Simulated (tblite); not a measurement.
Frequency calculation, with input and output: C5H7F3O3S

C5H7F3O3S, SMILES CS(=O)(=O)C1(OC(F)(F)F)CC1, computed with GFN2-xTB harmonic vibrations, gas phase (tblite 0.8.0).

It belongs to a series of runs on one base structure; here: H on C replaced by SO2CH3.

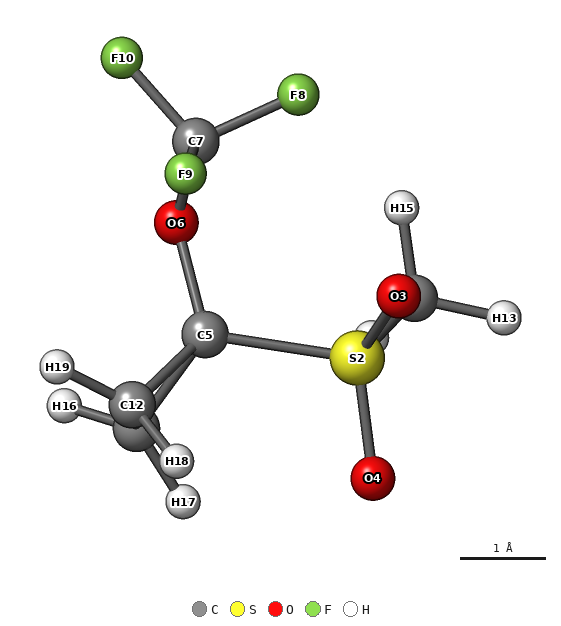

The structure as given in the input (ball-and-stick view, seen at a tilt; atoms are numbered from 1 in the order of the input). Bond lengths as drawn: C–C 1.49 to 1.50 Å, C–F 1.33 to 1.34 Å, C–H 1.08 Å, C–O 1.33 to 1.41 Å, C–S 1.81 to 1.83 Å and O–S 1.43 to 1.44 Å.

Results in brief:

| quantity | value |
| --- | --- |
| outcome | converged |
| total energy | −1194.4111 eV |
| zero-point energy | 77.5340 kcal/mol |
| hardware | 1 CPU thread, shared host |
| peak memory | 0.18 GiB |

Input:
```
{"job": {"kind": "ir", "xc": "GFN2-xTB", "basis": "xTB"}, "charge": 0, "multiplicity": 1}
C      1.977063     1.189257    -0.607228
S      1.073286     0.356691     0.721577
O      0.474914     1.331303     1.581556
O      1.917019    -0.641602     1.314758
C     -0.254934    -0.552343    -0.139065
O     -0.973250     0.239921    -1.059145
C     -1.747043     1.210526    -0.575430
F     -1.101911     2.380180    -0.474254
F     -2.291802     0.952252     0.607200
F     -2.748799     1.422450    -1.432092
C      0.022354    -1.971120    -0.499076
C     -0.905642    -1.653164     0.634495
H      2.842188     1.662163    -0.158275
H      2.280642     0.437330    -1.323642
H      1.329696     1.932808    -1.052516
H     -0.398512    -2.343890    -1.420275
H      1.008956    -2.336419    -0.258823
H     -0.549004    -1.790748     1.643730
H     -1.965024    -1.816348     0.504209
```

The first line tells a small driver script what to run in tblite; the rest is the geometry in Å.

Log:
```
mode    cm-1     km/mol
  1      37.9      3.52
  2      65.1      1.54
  3      80.3      1.40
  4     100.0      0.69
  5     125.4      1.19
  6     136.1      7.21
  7     177.2      5.22
  8     226.3      0.38
  9     257.4      1.33
 10     270.5      0.64
 11     312.2      8.22
 12     331.1     20.19
 13     404.5      3.95
 14     427.7     38.31
 15     437.2     42.13
 16     473.3     63.83
 17     503.5     41.29
 18     561.7     35.66
 19     596.2     36.17
 20     636.3     16.61
 21     713.6    132.53
 22     784.5      0.61
 23     828.0     18.75
 24     850.7     91.44
 25     866.4      9.20
 26     905.7     10.89
 27     924.0      1.92
 28    1018.1      6.77
 29    1025.1     46.99
 30    1057.7    347.17
 31    1071.1     10.59
 32    1082.4     37.84
 33    1108.2     96.84
 34    1120.9    617.17
 35    1134.8     13.30
 36    1178.7    385.91
 37    1184.9     79.11
 38    1272.6    302.64
 39    1274.3    328.53
 40    1340.1     26.95
 41    1392.3      6.33
 42    1409.2      8.90
 43    1424.6     15.41
 44    1456.1      8.65
 45    3065.9      1.80
 46    3080.8      0.66
 47    3090.9      1.60
 48    3093.1      3.01
 49    3094.7      0.79
 50    3106.4      0.07
 51    3120.6      3.10
```

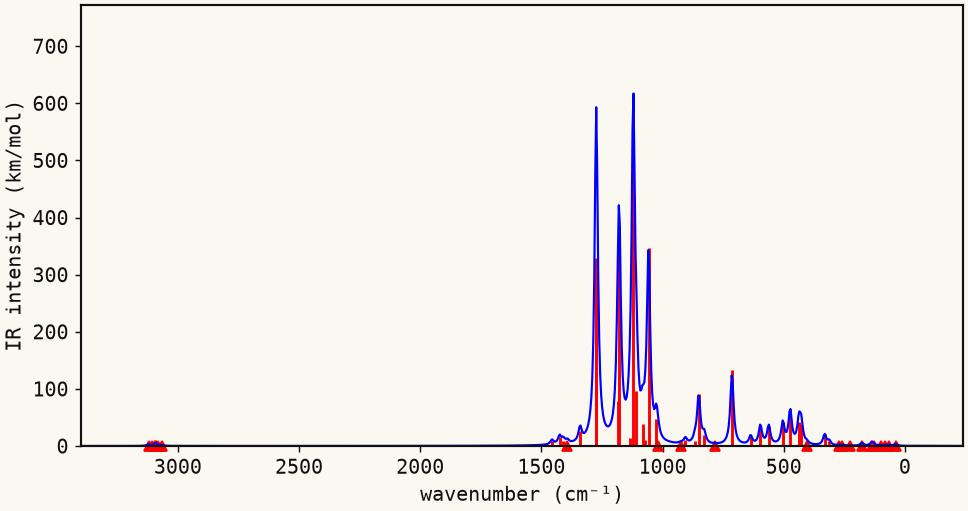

Harmonic infrared spectrum, unscaled: sticks (degenerate modes added up, dark ones marked on the axis) with a Lorentzian envelope of 16 cm⁻¹ full width, scaled to the tallest stick. 51 modes from 38 to 3121 cm⁻¹, none imaginary. The strongest line is at 1121 cm⁻¹ (617 km/mol).
